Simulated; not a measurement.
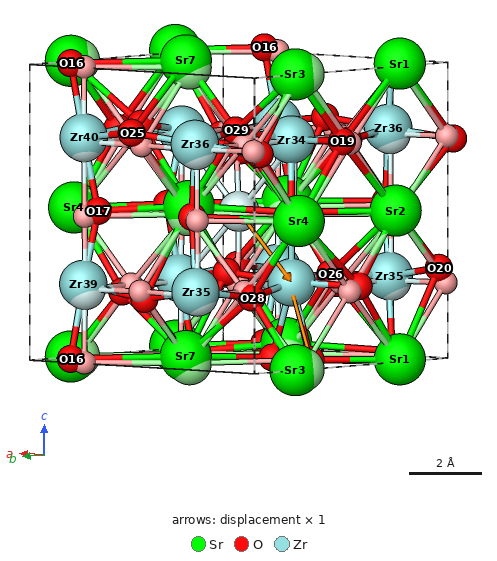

This is a relaxation of a defect cell of composition Sr₈O₂₅Zr₈ (cell charge +1). The starting structure is drawn faded, the final one solid; orange arrows show the displacements, at their true length.

A ball-and-stick model of the cell of the calculation (origin shifted), seen from a free direction.

Method: DFT, PBEsol, PAW, plane waves. (plane-wave cutoff 420 eV; k-point mesh 1 × 1 × 1; mesh shifted by (0.25, 0.25, 0.25); collinear spin; atoms relaxed in a fixed cell; force threshold 0.03 eV/Å; at most 80 steps)

Q: Describe the change and its energy.

A: The largest move is that of a Zr atom, 2.73 Å along [−1 0 −1]. Largest moves by element: Zr 2.73 Å, O 2.09 Å, Sr 0.38 Å. The cell stays as it was. Among the contacts that change: Zr–Zr 2.943 → 5.754 Å, O–Zr 2.089 → 4.778 Å, O–Zr 4.568 → 2.133 Å, O–Zr 4.543 → 2.308 Å. New bonds form: O–O (2.03 → 1.45 Å), O–Sr (3.64 → 2.70 Å), O–Sr (3.65 → 2.54 Å), O–Zr (2.83 → 2.23 Å). Bonds break: O–Zr (2.03 → 4.13 Å), O–Zr (2.09 → 4.78 Å), Zr–Zr (2.92 → 3.99 Å), Zr–Zr (2.94 → 5.75 Å). Bond angles that change, for instance: Zr–O–Zr 91.4° → 158.0°, Zr–O–Zr 91.2° → 156.4°, Sr–O–Zr 135.9° → 87.8°. Over 32 geometry steps the energy falls by 26.156 eV per cell of the calculation. The largest force component goes from 16 to 0.02 eV/Å. The program noted that the starting moments weren't kept. The run took 48 s on 1 × NVIDIA GB300 Max-Q with 8 threads of Arm Neoverse-V2, peak memory 2 GiB.

Limits of the set-up: the periodic images lie only 8.3 Å apart, so the values are limited by the cell's size; the cell is charged, on a uniform background, and energies carry no finite-size correction.
